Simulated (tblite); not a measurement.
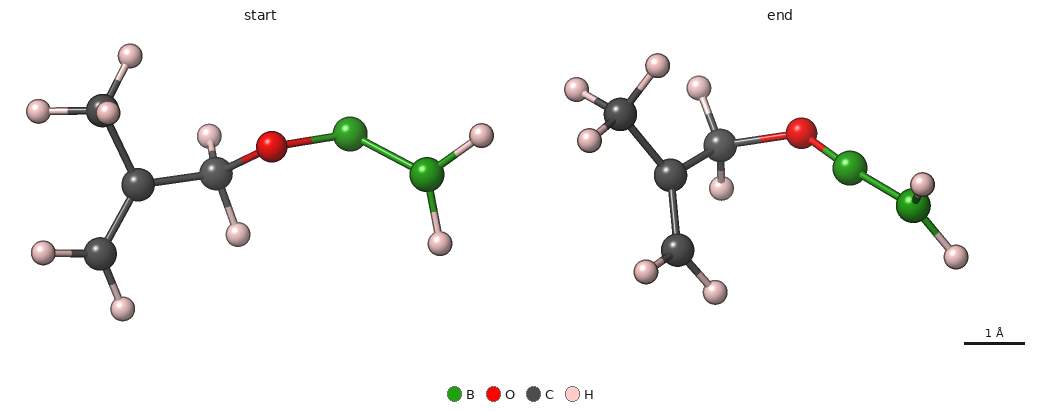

The structure of C₄H₉B₂O (multiplicity 2) before (left) and after (right) a relaxation, at one scale.

The picture is a ball-and-stick view, seen from a free direction.

These are results of GFN2-xTB geometry optimisation, gas phase in tblite 0.8.0, not measurements. 

Question: Describe what moved and what it gained.

Answer: The energy falls by 39.8 kcal/mol in 212 geometry steps. The largest move after the best rigid fit is that of an H atom, 2.20 Å. By element the largest moves are H 2.20 Å, O 1.12 Å, C 0.99 Å, B 0.86 Å. Some distances before and after: B–O 1.462 → 1.276 Å, B–B 1.685 → 1.543 Å, C–H 1.136 → 1.095 Å, C–O 1.399 → 1.438 Å. Bond angles that change, for instance: B–B–O 115.1° → 175.8°, B–O–C 112.0° → 135.5°, O–C–H 115.0° → 106.3°. Among other motions, groups turn about C–O by about 145°, C–C by about 45°, C–C by about 45°. Cost: 1.2 s on 1 thread of Arm Neoverse V1, on a shared host.
